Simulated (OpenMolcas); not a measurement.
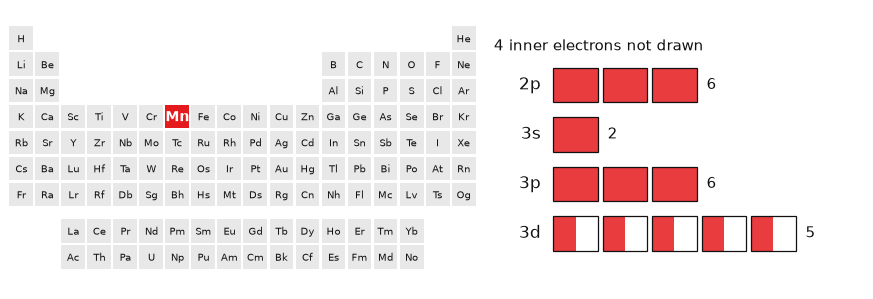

Left, the place of manganese in the periodic table; right, the outer shells of the leading configuration of the lowest level: a box for each of the 2l + 1 orbitals, shaded by the share of the shell that is filled, with the electron count at the right.

## Multiconfigurational calculation: Mn²⁺ complex (part 1 of 2)

Mn²⁺ with 6 ligands (Br; octahedron, 2.63 Å), neutralised by 6 outer point charges of +0.67 e, whose field is part of the energies. Computed at this level: state-averaged CASSCF, active space 5 electrons in the shell 3d, basis ANO-RCC-VDZP on the metal and ANO-RCC-VDZP on the ligands, DKH2 scalar Hamiltonian, spin-orbit coupling by RASSI with atomic mean-field integrals (OpenMolcas).

The input:
```
&GATEWAY
Coord
7

Mn 0.0 0.0 0.0
Br 2.630000 0.000000 0.000000
Br 0.000000 2.630000 0.000000
Br -2.630000 0.000000 0.000000
Br 0.000000 -2.630000 0.000000
Br 0.000000 0.000000 2.630000
Br 0.000000 0.000000 -2.630000
Basis=Mn.ANO-RCC-VDZP,Br.ANO-RCC-VDZP
Group=XYZ
NoMove
AngMom=0.0 0.0 0.0
AMFI
RICD
XField
3 Angstrom 0
5.030000 0.000000 0.000000 0.666667
0.000000 5.030000 0.000000 0.666667
0.000000 0.000000 5.030000 0.666667
&SEWARD
&RASSCF
FileOrb=start.orb
Symmetry=1
Spin=6
nActEl=5 0 0
Inactive=57 60
Ras2=5 0
CIRoot=1 1 1
SDav=1
CIMx=300
Iter=150 100
PrWF=0.3
OrbListing=Nothing
MaxOrb=0
LevShft=1.0
>>> COPY $Project.JobIph JOB001
&RASSCF
FileOrb=start.orb
Symmetry=1
Spin=4
nActEl=5 0 0
Inactive=57 60
Ras2=5 0
CIRoot=24 24 1
SDav=24
CIMx=300
Iter=150 100
PrWF=0.3
OrbListing=Nothing
MaxOrb=0
LevShft=1.0
>>> COPY $Project.JobIph JOB002
&RASSCF
FileOrb=start.orb
Symmetry=1
Spin=2
nActEl=5 0 0
Inactive=57 60
Ras2=5 0
CIRoot=75 75 1
SDav=75
CIMx=300
Iter=150 100
PrWF=0.3
OrbListing=Nothing
MaxOrb=0
LevShft=1.0
>>> COPY $Project.JobIph JOB003
&RASSI
NrOfJobIphs=3 1 24 75
1
1 2 3 4 5 6 7 8 9 10 11 12 13 14 15 16 17 18 19 20 21 22 23 24
1 2 3 4 5 6 7 8 9 10 11 12 13 14 15 16 17 18 19 20 21 22 23 24 25 26 27
28 29 30 31 32 33 34 35 36 37 38 39 40 41 42 43 44 45 46 47 48 49 50 51
52 53 54 55 56 57 58 59 60 61 62 63 64 65 66 67 68 69 70 71 72 73 74 75
IphNames
JOB001
JOB002
JOB003
EJob
SpinOrbit
DIPRint=1.0
SOCoupling=1000.0
Subsets=2
Property=9
'ANGMOM' 1 'ANGMOM' 2 'ANGMOM' 3 'MLTPL  1' 1 'MLTPL  1' 2 'MLTPL  1' 3
'AMFI' 1 'AMFI' 2 'AMFI' 3
SOProperty=3
'ANGMOM' 1 'ANGMOM' 2 'ANGMOM' 3
```

The file start.orb holds starting orbitals from an earlier step. A driver script formed the levels outside the program, from RASSI's spin-orbit matrix and the active-space energies, averaged over the components of each term or state.

Hardware: 1 thread of Arm Neoverse V1, 24 GiB of memory available, shared host.

Launched with:
```bash
OMP_NUM_THREADS=1 MOLCAS_MEM=2457 MOLCAS_PROJECT=a pymolcas a.inp > a.log  # once for each step of the input, in one work folder
```

Output (extracts):
```
--- SEWARD ---
Basis set label: MN.ANO-RCC...5S4P2D1F.

      Electronic valence basis set:
      ------------------
      Associated Effective Charge  25.000000 au
      Associated Actual Charge     25.000000 au
      Nuclear Model: Point charge

      Shell  nPrim  nBasis  Cartesian Spherical Contaminant
         s      21       5        X
         p      15       4        X
         d      10       2                 X
         f       6       1                 X
                  Relativistic Douglas-Kroll-Hess integrals:
                    - DKH order of Hamiltonian: 2
                    - DKH order of Properties : 0
                  Atomic mean-field integrals
--- RASSCF ---
Wave function specifications:
      -----------------------------

      Number of closed shell electrons         234
      Number of electrons in active shells       5
      Max number of holes in RAS1 space          0
      Max nr of electrons in RAS3 space          0
      Number of inactive orbitals              117
      Number of active orbitals                  5
      Number of secondary orbitals              74
      Spin quantum number                      2.5
      State symmetry                             1
Orbital specifications:
      -----------------------

      Symmetry species                           1   2
                                                ag  au
      Frozen orbitals                            0   0
      Inactive orbitals                         57  60
      Active orbitals                            5   0
      RAS1 orbitals                              0   0
      RAS2 orbitals                              5   0
      RAS3 orbitals                              0   0
      Secondary orbitals                        34  40
      Deleted orbitals                           0   0
      Number of basis functions                 96 100
      Number of CSFs                             1
      Number of root(s) required                 1
      Iter CI   SX   CI       RASSCF       Energy    max ROT     max BLB   max BLB  Level Ln srch  Step   QN
          iter iter root      energy       change     param      element    value   shift minimum  type update
 Nr of preliminary CI iterations:   1
      Total energies have been shifted. Add               -16000.00 au
        1   1   17    1  -784.67469191    0.00E+00  -4.50E-02   52  91 1 -1.42E-01*  0.91   0.00    SX    NO
        2   1   16    1  -784.91825487   -2.44E-01* -2.64E-02   52  91 1 -6.99E-02*  0.79   0.00    SX    NO
        3   1   15    1  -784.97291010   -5.47E-02* -1.23E-02   52  91 1 -3.37E-02*  0.77   0.00    SX    NO
        4   1   15    1  -784.98508298   -1.22E-02* -5.74E-03   13  74 2 -1.81E-02*  0.75   0.00    SX    NO
        5   1   14    1  -784.98836501   -3.28E-03* -6.43E-03   13  74 2 -1.08E-02*  0.75   2.19    LS   YES
        6   1   14    1  -784.98973999   -1.37E-03*  1.54E-03    5  72 2 -5.04E-03*  0.75   1.06    QN   YES
        7   1   13    1  -784.98996705   -2.27E-04*  1.39E-03   37  86 2  2.40E-03*  0.75   1.91    LS   YES
        8   1   13    1  -784.99003409   -6.70E-05* -1.03E-03    5  72 2  4.41E-03*  0.74   1.01    QN   YES
        9   1   11    1  -784.99006110   -2.70E-05* -2.68E-04   62  68 1  6.18E-04*  0.75   1.09    QN   YES
       10   1   10    1  -784.99006540   -4.29E-06* -1.28E-04   13  75 2 -2.42E-04*  0.75   1.48    LS   YES
       11   1   10    1  -784.99006574   -3.39E-07* -9.31E-05   13  75 2 -1.86E-04*  0.75   0.80    QN   YES
       12   1    9    1  -784.99006618   -4.47E-07*  4.61E-05   13  75 2 -6.75E-05   0.75   1.35    QN   YES
       13   1    7    1  -784.99006626   -7.51E-08* -1.99E-05   55  63 2 -3.13E-05   0.75   1.37    QN   YES
       14   1    7    1  -784.99006627   -1.44E-08*  8.94E-06   55  63 2 -1.08E-05   0.75   2.50    QN   YES
       15   1    6    1  -784.99006627   -9.90E-10   2.29E-06   10  63 1 -4.00E-06   0.75   0.50    QN   YES
      Convergence after 15 iterations
       16   1    6    1  -784.99006627    6.55E-11   2.29E-06   10  63 1 -1.82E-06   0.75   0.50    QN   YES
      Natural orbitals and occupation numbers for root  1
      sym 1:   1.000000   1.000000   1.000000   1.000000   1.000000
::    RASSCF root number  1 Total energy: -16784.99006627
--- RASSCF ---
Wave function specifications:
      -----------------------------

      Number of closed shell electrons         234
      Number of electrons in active shells       5
      Max number of holes in RAS1 space          0
      Max nr of electrons in RAS3 space          0
      Number of inactive orbitals              117
      Number of active orbitals                  5
      Number of secondary orbitals              74
      Spin quantum number                      1.5
      State symmetry                             1
Orbital specifications:
      -----------------------

      Symmetry species                           1   2
                                                ag  au
      Frozen orbitals                            0   0
      Inactive orbitals                         57  60
      Active orbitals                            5   0
      RAS1 orbitals                              0   0
      RAS2 orbitals                              5   0
      RAS3 orbitals                              0   0
      Secondary orbitals                        34  40
      Deleted orbitals                           0   0
      Number of basis functions                 96 100
      Number of CSFs                            24
      Number of root(s) required                24
      Iter CI   SX   CI       RASSCF       Energy    max ROT     max BLB   max BLB  Level Ln srch  Step   QN
          iter iter root      energy       change     param      element    value   shift minimum  type update
 Nr of preliminary CI iterations:   1
      Total energies have been shifted. Add               -16000.00 au
        1   1    9    0  -784.81051480    0.00E+00  -1.16E-02   62  68 1 -2.31E-02*  0.77   0.00    SX    NO
        2   1    9    0  -784.81230199   -1.79E-03* -6.51E-03   47  73 2 -1.72E-02*  0.79   0.00    SX    NO
        3   1    8    0  -784.81266513   -3.63E-04*  3.05E-03   61  67 1 -3.68E-03*  0.79   0.00    SX    NO
        4   1    8    0  -784.81275624   -9.11E-05*  1.99E-03   47  73 2 -2.30E-03*  0.79   0.00    SX    NO
        5   1    7    0  -784.81278172   -2.55E-05*  2.02E-03   51  62 1 -1.13E-03*  0.79   2.02    LS   YES
        6   1    8    0  -784.81279022   -8.51E-06* -4.25E-04   47  73 2  1.87E-03*  0.79   0.99    QN   YES
        7   1    7    0  -784.81279263   -2.41E-06* -9.46E-05   60  66 1  2.53E-04*  0.79   0.87    QN   YES
        8   1    6    0  -784.81279281   -1.74E-07* -1.42E-04   51  68 1 -6.40E-05   0.79   2.50    LS   YES
        9   1    7    0  -784.81279270    1.02E-07* -7.17E-05   47  73 2  3.24E-04*  0.79   0.28    LS   YES
       10   1    6    0  -784.81279282   -1.12E-07* -4.16E-05   47  73 2  1.72E-04*  0.79   1.29    QN   YES
       11   1    6    0  -784.81279285   -3.46E-08* -2.20E-05   47  73 2  2.36E-05   0.79   1.76    QN   YES
       12   1    5    0  -784.81279285   -9.46E-11  -5.77E-06   47  73 2 -1.34E-05   0.79   0.31    QN   YES
      Convergence after 12 iterations
       13   1    5    0  -784.81279285   -4.22E-10  -5.77E-06   47  73 2 -7.91E-06   0.79   0.31    QN   YES
      Natural orbitals and occupation numbers for root  1
      sym 1:   1.000045   1.805440   0.194557   0.999013   1.000945
      Natural orbitals and occupation numbers for root  2
      sym 1:   1.000250   1.000003   0.194519   1.805481   0.999747
      Natural orbitals and occupation numbers for root  3
      sym 1:   1.805442   0.999037   1.000924   1.000042   0.194555
::    RASSCF root number  1 Total energy: -16784.85982034
::    RASSCF root number  2 Total energy: -16784.85982034
::    RASSCF root number  3 Total energy: -16784.85982034
::    RASSCF root number  4 Total energy: -16784.85156411
::    RASSCF root number  5 Total energy: -16784.85156411
::    RASSCF root number  6 Total energy: -16784.85156411
::    RASSCF root number  7 Total energy: -16784.85011448
::    RASSCF root number  8 Total energy: -16784.84995275
::    RASSCF root number  9 Total energy: -16784.84995275
::    RASSCF root number 10 Total energy: -16784.81939662
::    RASSCF root number 11 Total energy: -16784.81939661
::    RASSCF root number 12 Total energy: -16784.81939661
::    RASSCF root number 13 Total energy: -16784.81895327
::    RASSCF root number 14 Total energy: -16784.81895327
::    RASSCF root number 15 Total energy: -16784.81895327
::    RASSCF root number 16 Total energy: -16784.81613645
::    RASSCF root number 17 Total energy: -16784.81613645
::    RASSCF root number 18 Total energy: -16784.75673090
::    RASSCF root number 19 Total energy: -16784.75492703
::    RASSCF root number 20 Total energy: -16784.75492703
::    RASSCF root number 21 Total energy: -16784.75492703
::    RASSCF root number 22 Total energy: -16784.75134018
::    RASSCF root number 23 Total energy: -16784.75134018
::    RASSCF root number 24 Total energy: -16784.75134018
--- RASSCF ---
Wave function specifications:
      -----------------------------

      Number of closed shell electrons         234
      Number of electrons in active shells       5
      Max number of holes in RAS1 space          0
      Max nr of electrons in RAS3 space          0
      Number of inactive orbitals              117
      Number of active orbitals                  5
      Number of secondary orbitals              74
      Spin quantum number                      0.5
      State symmetry                             1
Orbital specifications:
      -----------------------

      Symmetry species                           1   2
                                                ag  au
      Frozen orbitals                            0   0
      Inactive orbitals                         57  60
      Active orbitals                            5   0
      RAS1 orbitals                              0   0
      RAS2 orbitals                              5   0
      RAS3 orbitals                              0   0
      Secondary orbitals                        34  40
      Deleted orbitals                           0   0
      Number of basis functions                 96 100
      Number of CSFs                            75
      Number of root(s) required                75
      Iter CI   SX   CI       RASSCF       Energy    max ROT     max BLB   max BLB  Level Ln srch  Step   QN
          iter iter root      energy       change     param      element    value   shift minimum  type update
 Nr of preliminary CI iterations:   1
      Total energies have been shifted. Add               -16000.00 au
        1   1    9    0  -784.70785777    0.00E+00  -6.69E-03   58  64 1 -1.34E-02*  0.78   0.00    SX    NO
        2   1    9    0  -784.70854624   -6.88E-04* -4.84E-03   47  73 2 -9.96E-03*  0.80   0.00    SX    NO
        3   1    8    0  -784.70871337   -1.67E-04*  2.46E-03   51  60 1  2.65E-03*  0.79   0.00    SX    NO
        4   1    8    0  -784.70876292   -4.95E-05*  1.68E-03   51  60 1  1.80E-03*  0.79   0.00    SX    NO
        5   1    7    0  -784.70877916   -1.62E-05*  2.11E-03   51  60 1  1.02E-03*  0.79   2.27    LS   YES
        6   1    8    0  -784.70878636   -7.21E-06*  2.94E-04   47  73 2  1.46E-03*  0.79   0.99    QN   YES
        7   1    7    0  -784.70878773   -1.37E-06* -8.04E-05   60  66 1  2.20E-04*  0.79   0.85    QN   YES
        8   1    6    0  -784.70878785   -1.22E-07* -1.20E-04   49  63 1 -7.43E-05   0.79   2.50    LS   YES
        9   1    7    0  -784.70878778    7.67E-08* -6.11E-05   47  73 2  3.08E-04*  0.79   0.28    LS   YES
       10   1    6    0  -784.70878786   -8.39E-08*  3.60E-05   47  73 2  1.59E-04*  0.79   1.31    QN   YES
       11   1    5    0  -784.70878789   -2.55E-08*  5.41E-05   49  63 1 -3.80E-05   0.79   2.50    LS   YES
       12   1    6    0  -784.70878786    2.32E-08*  3.04E-05   47  73 2 -1.82E-04*  0.79   0.20    LS   YES
       13   1    6    0  -784.70878789   -2.40E-08* -1.31E-05   47  73 2 -6.71E-05   0.79   1.21    QN   YES
       14   1    5    0  -784.70878789   -2.69E-09  -1.96E-05   49  63 1 -1.47E-05   0.79   2.50    LS   YES
      Convergence after 14 iterations
       15   1    5    0  -784.70878788    8.48E-09  -1.96E-05   47  73 2  7.28E-05   0.79   2.50    LS   YES
      Natural orbitals and occupation numbers for root  1
      sym 1:   1.089382   1.660567   0.224472   1.662430   0.363149
      Natural orbitals and occupation numbers for root  2
      sym 1:   1.684551   1.699414   0.235833   1.052784   0.327418
      Natural orbitals and occupation numbers for root  3
      sym 1:   1.688939   1.701988   0.324067   1.048442   0.236564
::    RASSCF root number  1 Total energy: -16784.80535713
::    RASSCF root number  2 Total energy: -16784.80535713
::    RASSCF root number  3 Total energy: -16784.80535713
::    RASSCF root number  4 Total energy: -16784.79839604
::    RASSCF root number  5 Total energy: -16784.79797403
::    RASSCF root number  6 Total energy: -16784.79797403
::    RASSCF root number  7 Total energy: -16784.79797403
::    RASSCF root number  8 Total energy: -16784.79497202
::    RASSCF root number  9 Total energy: -16784.79497202
::    RASSCF root number 10 Total energy: -16784.79497202
::    RASSCF root number 11 Total energy: -16784.79264618
::    RASSCF root number 12 Total energy: -16784.79264618
::    RASSCF root number 13 Total energy: -16784.79141894
::    RASSCF root number 14 Total energy: -16784.77658702
::    RASSCF root number 15 Total energy: -16784.77658702
::    RASSCF root number 16 Total energy: -16784.77658702
::    RASSCF root number 17 Total energy: -16784.76971093
::    RASSCF root number 18 Total energy: -16784.76971093
::    RASSCF root number 19 Total energy: -16784.76314703
::    RASSCF root number 20 Total energy: -16784.76314703
::    RASSCF root number 21 Total energy: -16784.76314703
::    RASSCF root number 22 Total energy: -16784.75571055
::    RASSCF root number 23 Total energy: -16784.75571055
::    RASSCF root number 24 Total energy: -16784.75571055
::    RASSCF root number 25 Total energy: -16784.75441965
::    RASSCF root number 26 Total energy: -16784.74862084
::    RASSCF root number 27 Total energy: -16784.74862084
::    RASSCF root number 28 Total energy: -16784.74862084
::    RASSCF root number 29 Total energy: -16784.74579651
::    RASSCF root number 30 Total energy: -16784.74579651
```

(Continued in part 2.) Outcome of the run: converged.

Run time: the OpenMolcas run behind this (7 atoms in its input) took 1.9 min on one thread of Arm Neoverse V1. The machine was shared with other jobs.
